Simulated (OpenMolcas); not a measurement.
**How methods differ on InHF2 (SMILES [F][InH][F])**

InHF2: 4 atoms, total charge 0, spin state singlet. SMILES: `[F][InH][F]`. The coordinates come from a PBE0-D4/def2-TZVP relaxation.

Each level gives the dipole moment (D). The values are calculated.

| level | kind | program | value (D) | CPU time |
| --- | --- | --- | --- | --- |
| HF/def2-TZVP (core potential) | Hartree–Fock | OpenMolcas | 3.82 | 32 s |
| SVWN5/def2-TZVP (core potential) | LDA | OpenMolcas | 3.48 | 53 s |
| BLYP/def2-TZVP (core potential) | GGA | OpenMolcas | 3.32 | 62 s |
| revPBE/def2-TZVP (core potential) | GGA | OpenMolcas | 3.26 | 55 s |
| M06-L/def2-TZVP (core potential) | meta-GGA | OpenMolcas | 3.40 | 66 s |
| TPSS/def2-TZVP (core potential) | meta-GGA | OpenMolcas | 3.26 | 62 s |
| B3LYP/def2-TZVP (core potential) | global hybrid | OpenMolcas | 3.53 | 57 s |
| M06-2X/def2-TZVP (core potential) | hybrid meta-GGA | OpenMolcas | 3.70 | 54 s |

The values span 3.26 to 3.82 D. Magnitudes only. Times are those of the runs behind each value, whatever else they computed, on shared processors: orders of magnitude only.

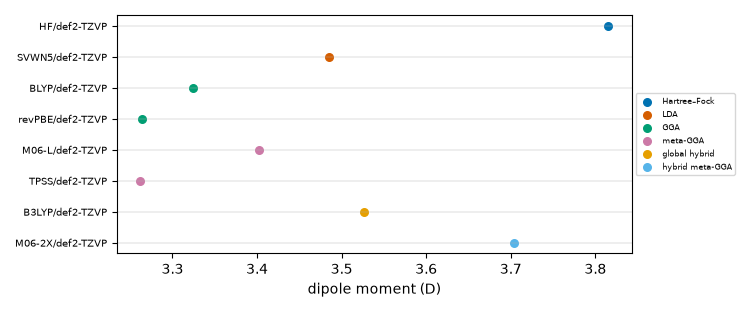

The values of the table, level by level.

Hardware for the timed runs behind this: one thread of AMD EPYC 7R43 (Zen 3). The hosts were shared with other jobs.
